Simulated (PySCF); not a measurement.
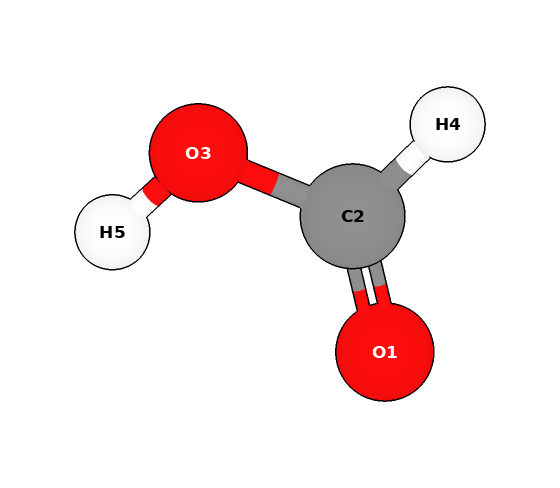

The geometry was computed by an optimisation with GFN2-xTB. No frequency run is at hand to confirm it as a minimum. Properties computed with B3LYP/pcJ-1 indirect spin-spin coupling, non-relativistic, gas phase (PySCF 2.14.0). Isotopes: 13C, 1H, 17O.

Give the spin–spin coupling constants of these pairs, with the number of bonds between them: O1/C2, C2/O3, C2/H4, O1/O3, C2/H5, H4/H5.

```
  pair  bonds apart  J (Hz)
O1, C2            1    26.3
C2, O3            1    34.5
C2, H4            1   227.3
O1, O3            2    −7.0
C2, H5            2    −6.9
H4, H5            3    17.8
```

Timing: the B3LYP/pcJ-1 indirect spin-spin coupling run behind this (5 atoms in its input) took 2.8 s of wall time on one thread (processor not recorded).
